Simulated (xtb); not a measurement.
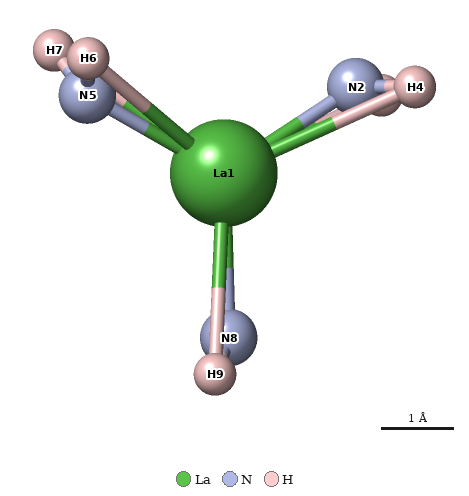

Fig. 1: The starting structure (ball-and-stick view, seen at a tilt; atoms are numbered from 1 in the order of the input). Sticks mark near contacts. Bond lengths as drawn: H–La 2.95 Å, H–N 1.02 Å and La–N 2.31 to 2.32 Å.

Geometry relaxation, with input and output: LaN₃H₅ (charge −1) (part 1 of 4)

System: LaN₃H₅, charge −1.
Method: GFN1-xTB, ALPB solvent water (xtb 6.7.1).

The run did not end well.

The input (struc.xyz)
```
9
La(NH2)3
La    -0.004180     0.001280     0.000640
N      2.294790     0.265770    -0.030040
H      2.826590    -0.138670    -0.805100
H      2.835230     0.024850     0.804500
N     -1.378420     1.863420    -0.015460
H     -1.404540     2.464520     0.811790
H     -1.321540     2.513500    -0.803220
N     -0.920280    -2.125840     0.039290
H     -1.554100    -2.381470     0.801020
```

File .CHRG
```
-1
```

File .UHF
```
0
```

Machine: 1 thread of Intel Xeon (Sapphire Rapids), 64 GiB of memory available, shared host.

Run as:
```bash
xtb struc.xyz --gfn1 --ohess --alpb water > xtb.out
```

The program's output
```
* xtb version 6.7.1
   ID    Z sym.   atoms
    1   57 La     1
    2    7 N      2, 5, 8
    3    1 H      3, 4, 6, 7, 9

           -------------------------------------------------
          |                Calculation Setup                |
           -------------------------------------------------

          program call               : xtb struc.xyz --gfn1 --ohess --alpb water
          coordinate file            : struc.xyz
          omp threads                :                     1

molecular fragmentation (1/2 indicates fragments):
111122222
# atoms in fragment 1/2:     4     5
 fragment masses (1/2) :      154.93       31.04
CMA distance (Bohr)    :   2.681
constraining FC (au)   :  0.0500
########################################################################
[WARNING] Please study the warnings concerning your input carefully
-1- prog_main_parseArguments: The use of '--gfn1' is discouraged, please use '--gfn 1' next time
########################################################################

           -------------------------------------------------
          |                 G F N 1 - x T B                 |
           -------------------------------------------------

      * Hamiltonian:
        H0-scaling (s, p, d)           1.850000    2.250000    2.000000
        zeta-weighting                 0.000000
      * Dispersion:
        s8                             2.400000
        a1                             0.630000
        a2                             5.000000
        s9                             0.000000
      * Repulsion:
        kExp                           1.500000
        rExp                           1.000000
      * Coulomb:
        alpha                          2.000000
        third order                    atomic
        anisotropic                    false
      * Halogen bond correction:
        rad-scale                      1.300000
        damping                        0.440000

      * Solvation model:               ALPB
        Solvent                        water
        Parameter file                 internal GFN1-xTB/ALPB
        Dielectric constant                8.0200E+01
        Reference state                gsolv [1 M gas/solution]
        Free energy shift                  4.2456E-03 Eh       2.6642E+00 kcal/mol
        Temperature                        2.9815E+02 K
        Density                            1.0000E+00 kg/L
        Solvent mass                       1.8000E+01 g/mol
        Interaction kernel             P16
        Born radius scaling (c1)           1.9452E+00
        Born radii integrator          GBOBC
        Born offset                        0.0000E+00 a0       0.0000E+00 AA
        H-bond correction              true
        Ion screening                  false
        Surface tension                    1.0000E-05 Eh       1.5569E+01 dyn/cm
        Grid points                               230 per atom

          ...................................................
          :                      SETUP                      :
          :.................................................:
          :  # basis functions                  32          :
          :  # atomic orbitals                  31          :
          :  # shells                           19          :
          :  # electrons                        24          :
          :  # halogen bonds                     0          :
          :  max. iterations                   250          :
          :  Hamiltonian                  GFN1-xTB          :
          :  restarted?                      false          :
          :  GBSA solvation                   true          :
          :  PC potential                    false          :
          :  electronic temp.          300.0000000     K    :
          :  accuracy                    1.0000000          :
          :  -> integral cutoff          0.2500000E+02      :
          :  -> integral neglect         0.1000000E-07      :
          :  -> SCF convergence          0.1000000E-05 Eh   :
          :  -> wf. convergence          0.2000000E-04 e    :
          :  Broyden damping             0.4000000          :
          :  net charge                         -1          :
          :  unpaired electrons                  0          :
          ...................................................

 iter      E             dE          RMSdq      gap      omega  full diag
   1    -93.3071434 -0.933071E+02  0.380E+01    0.75       0.0  T
   2   -174.4815764 -0.811744E+02  0.285E+01    0.16       1.0  T
   3   -183.2295150 -0.874794E+01  0.180E+01    2.77       1.0  T
   4   -185.2289958 -0.199948E+01  0.136E+01    2.20       1.0  T
   5   -184.0081411  0.122085E+01  0.156E+01    5.74       1.0  T
   6   -186.2050489 -0.219691E+01  0.775E+00    1.48       1.0  T
   7   -184.8674523  0.133760E+01  0.111E+01    0.87       1.0  T
   8   -186.2235656 -0.135611E+01  0.631E+00    1.01       1.0  T
   9   -186.3827591 -0.159194E+00  0.518E+00    0.44       1.0  T
  10   -186.7483100 -0.365551E+00  0.190E+00    0.25       1.0  T
  11   -186.7041444  0.441656E-01  0.252E+00    0.29       1.0  T
  12   -186.6633402  0.408043E-01  0.293E+00    0.30       1.0  T
  13   -186.6664012 -0.306100E-02  0.288E+00    0.29       1.0  T
  14   -186.7785462 -0.112145E+00  0.126E+00    0.21       1.0  T
  15   -186.7490982  0.294480E-01  0.178E+00    0.22       1.0  T
  16   -186.7236693  0.254289E-01  0.224E+00    0.25       1.0  T
  17   -186.7603462 -0.366769E-01  0.165E+00    0.23       1.0  T
  18   -186.7795582 -0.192120E-01  0.122E+00    0.22       1.0  T
  19   -186.7805510 -0.992771E-03  0.120E+00    0.22       1.0  T
  20   -186.7996053 -0.190543E-01  0.487E-01    0.21       1.0  T
  21   -186.8030156 -0.341034E-02  0.680E-02    0.21       1.0  T
  22   -186.8027460  0.269611E-03  0.143E-01    0.21       1.0  T
  23   -186.8017928  0.953246E-03  0.278E-01    0.21       1.0  T
  24   -186.8021216 -0.328865E-03  0.237E-01    0.21       1.0  T
  25   -186.8029856 -0.863999E-03  0.726E-02    0.21       1.0  T
  26   -186.8030432 -0.575323E-04  0.422E-02    0.21       1.0  T
  27   -186.8030596 -0.164087E-04  0.272E-02    0.21       1.2  T
  28   -186.8030697 -0.101569E-04  0.111E-02    0.21       3.0  T
  29   -186.8030717 -0.198185E-05  0.242E-03    0.21      13.8  T
  30   -186.8030717  0.112887E-07  0.258E-03    0.21      12.9  T
  31   -186.8030718 -0.126675E-06  0.361E-04    0.21      92.4  T
  32   -186.8030718  0.161620E-08  0.400E-04    0.21      83.4  T
  33   -186.8030718 -0.301847E-08  0.129E-04    0.21     258.6  T
  34   -186.8030718  0.676721E-09  0.251E-04    0.21     132.7  T
  35   -186.8030718 -0.962956E-09  0.570E-05    0.21     585.3  T

   *** convergence criteria satisfied after 35 iterations ***

         #    Occupation            Energy/Eh            Energy/eV
      -------------------------------------------------------------
         1        2.0000          -39.7651364           -1082.0644
       ...           ...                  ...                  ...
         6        2.0000          -36.8014395           -1001.4181
         7        2.0000          -36.7961584           -1001.2744
         8        2.0000          -36.7530013           -1000.1001
         9        2.0000          -35.8340863            -975.0951
        10        2.0000           -1.0173819             -27.6844
        11        1.9998           -1.0082772             -27.4366
        12        1.9668           -1.0033952             -27.3038 (HOMO)
        13        0.0334           -0.9956439             -27.0928 (LUMO)
        14                         -0.9741158             -26.5070
        15                         -0.9668260             -26.3087
        16                         -0.8571288             -23.3237
        17                         -0.8543455             -23.2479
       ...                                ...                  ...
        31                          4.0410864             109.9636
      -------------------------------------------------------------
                  HL-Gap            0.0077514 Eh            0.2109 eV
             Fermi-level           -0.9995167 Eh          -27.1982 eV

 SCC (total)                   0 d,  0 h,  0 min,  0.010 sec
 SCC setup                      ...        0 min,  0.000 sec (  2.155%)
 Dispersion                     ...        0 min,  0.000 sec (  0.277%)
 classical contributions        ...        0 min,  0.000 sec (  0.095%)
 integral evaluation            ...        0 min,  0.002 sec ( 15.477%)
 iterations                     ...        0 min,  0.005 sec ( 53.783%)
 molecular gradient             ...        0 min,  0.003 sec ( 26.836%)
 printout                       ...        0 min,  0.000 sec (  1.298%)

         :::::::::::::::::::::::::::::::::::::::::::::::::::::
         ::                     SUMMARY                     ::
         :::::::::::::::::::::::::::::::::::::::::::::::::::::
         :: total energy            -186.721947117195 Eh    ::
         :: total w/o Gsasa/hb      -186.562356476583 Eh    ::
         :: gradient norm              7.960788307991 Eh/a0 ::
         :: HOMO-LUMO gap              0.210925516790 eV    ::
         ::.................................................::
         :: SCC energy              -186.803071829036 Eh    ::
         :: -> electrostatic        -182.013031015090 Eh    ::
         :: -> Gsolv                  -0.274613264210 Eh    ::
         ::    -> Gelec               -0.115022623598 Eh    ::
         ::    -> Gsasa               -0.001474752573 Eh    ::
         ::    -> Ghb                 -0.162361494709 Eh    ::
         ::    -> Gshift               0.004245606671 Eh    ::
         :: repulsion energy           0.083262423400 Eh    ::
         :: dispersion energy         -0.002137711559 Eh    ::
         :: halogen bond corr.         0.000000000000 Eh    ::
         :: add. restraining           0.000000000000 Eh    ::
         :: total charge              -0.999999999366 e     ::
         :::::::::::::::::::::::::::::::::::::::::::::::::::::

      -----------------------------------------------------------
     |                   =====================                   |
     |                        A N C O P T                        |
     |                   =====================                   |
     |               Approximate Normal Coordinate               |
     |                Rational Function Optimizer                |
      -----------------------------------------------------------
      -----------------------------------------------------------
     |                   =====================                   |
     |                        A N C O P T                        |
     |                   =====================                   |
     |               Approximate Normal Coordinate               |
     |                Rational Function Optimizer                |
      -----------------------------------------------------------

          ...................................................
          :                      SETUP                      :
          :.................................................:
          :   optimization level            normal          :
          :   max. optcycles                   200          :
          :   ANC micro-cycles                  20          :
          :   degrees of freedom                21          :
          :.................................................:
          :   RF solver                   davidson          :
          :   write xtbopt.log                true          :
          :   linear?                        false          :
          :   energy convergence         0.5000000E-05 Eh   :
          :   grad. convergence          0.1000000E-02 Eh/α :
          :   maxmium RF displ.          1.0000000          :
          :   Hlow (freq-cutoff)         0.1000000E-01      :
          :   Hmax (freq-cutoff)         5.0000000          :
          :   S6 in model hess.         20.0000000          :
          ...................................................

generating ANC from exact Hessian ...
Using Lindh-Hessian (1995)
 Shifting diagonal of input Hessian by    9.8189037716114591E-003
 Lowest  eigenvalues of input Hessian
    0.000000    0.000000    0.000000    0.000000    0.000000    0.000000
    0.010000    0.010155    0.010244    0.010499    0.010651    0.010704
    0.013771    0.016730    0.017106    0.017708    0.020264    0.046213
 Highest eigenvalues
    0.214206    1.021088    1.022167    1.058140    1.187223    1.188244

........................................................................
.............................. CYCLE    1 ..............................
........................................................................

 iter      E             dE          RMSdq      gap      omega  full diag
   1   -186.8030718 -0.186803E+03  0.103E-05    0.21       0.0  T
   2   -186.8030718  0.177664E-09  0.107E-04    0.21     311.4  T
   3   -186.8030718 -0.179881E-09  0.313E-06    0.21   10652.9  T
     SCC iter.                  ...        0 min,  0.001 sec
     gradient                   ...        0 min,  0.003 sec
 * total energy  :  -186.7219471 Eh     change       -0.5263701E-10 Eh
   gradient norm :     7.9606834 Eh/α   predicted     0.0000000E+00 (-100.00%)
   displ. norm   :     0.9875446 α      lambda       -0.7853253E+01
   maximum displ.:     0.6764998 α      in ANC's #12, #7, #17, ...

........................................................................
.............................. CYCLE    2 ..............................
........................................................................
```

The xtb run behind this (9 atoms in its input) lasted 0.18 s of wall time on one thread of Intel Xeon Platinum 8488C (Sapphire Rapids). The machine was shared with other jobs.
